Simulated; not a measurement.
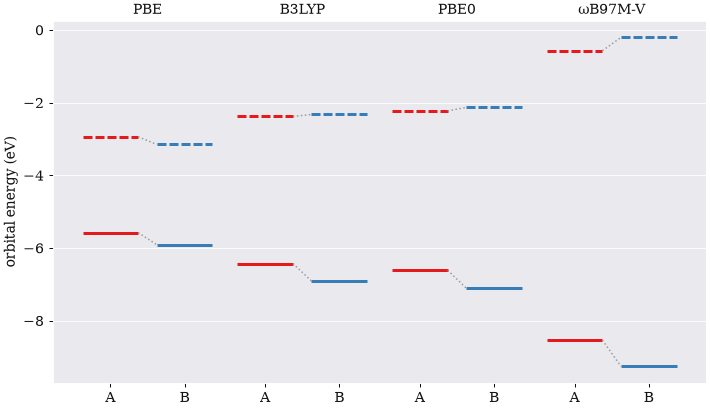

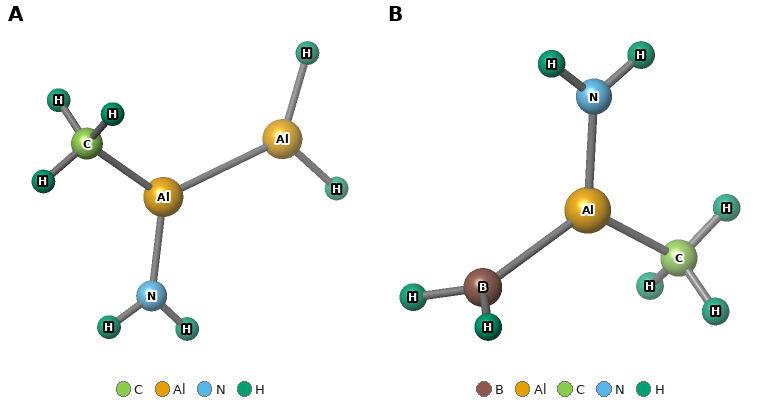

One change: A, CH₇Al₂N (SMILES [CH3][Al]([NH2])[AlH2]), becomes B, CH₇AlBN (SMILES [BH2][Al]([CH3])[NH2]). AlH₂ on Al is replaced by BH₂. HOMO (solid) and LUMO (dashed) computed in def2-TZVPP at PBE0-D4/def2-TZVP geometries, both minima by their frequencies, gas phase.

**What does the change do to HOMO and LUMO?**

PBE: the HOMO falls by 0.34 eV, the LUMO falls by 0.21 eV, and the separation goes from 2.64 to 2.76 eV. B3LYP: the HOMO falls by 0.48 eV, the LUMO rises by 0.05 eV, and the separation goes from 4.05 to 4.58 eV. PBE0: the HOMO falls by 0.49 eV, the LUMO rises by 0.10 eV, and the separation goes from 4.38 to 4.97 eV. ωB97M-V: the HOMO falls by 0.72 eV, the LUMO rises by 0.36 eV, and the separation goes from 7.96 to 9.05 eV.

**Do the functionals agree on the effect?**

Not on every direction; the HOMO shift lies between −0.72 and −0.34 eV and the LUMO shift between −0.21 and 0.36 eV, while the separations themselves differ by up to 6.3 eV between functionals.
